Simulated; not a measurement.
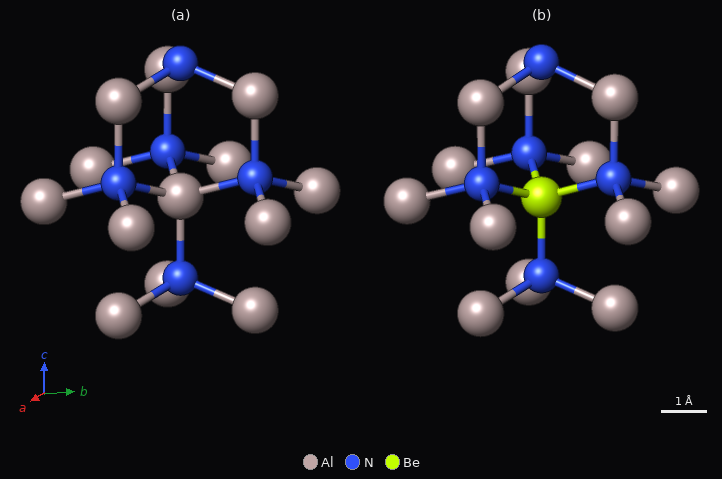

Left: perfect AlN. Right: the same region with one point defect, after relaxing the atoms in a supercell of 96 sites. A ball-and-stick model of the atoms within 3.3 Å of one point, seen slightly off an axis.

These are results of an electronic-structure code, DFT, PBEsol, PAW, plane waves, not measurements. Settings: plane-wave cutoff 420 eV; k-point mesh 1 × 1 × 1; mesh shifted by (0.25, 0.25, 0.25); no spin polarisation. Fermi-Dirac smearing of 0.01 eV. A uniform background neutralises the charged cell. The axes drawn are those of the host's conventional cell.

What kind of defect was made?

An aluminium atom is replaced by beryllium.

The charge state of the cell is −1.

What does the relaxation do around it?

In the host the Al atom has 4 N at 1.89 to 1.90 Å; the Be atom ends with 4 N at 1.82 to 1.84 Å. Of the host's atoms, a nitrogen atom moves furthest from its site, by 0.07 Å.

Limits of the set-up: the cell is charged, on a uniform background, and energies carry no finite-size correction.

Cost: the PBEsol relaxation behind this (96 atoms in its input) took 3.6 s of wall time on one NVIDIA GB200 GPU, with 8 threads of Arm Neoverse V2. The machine was shared, and the program was a development build.
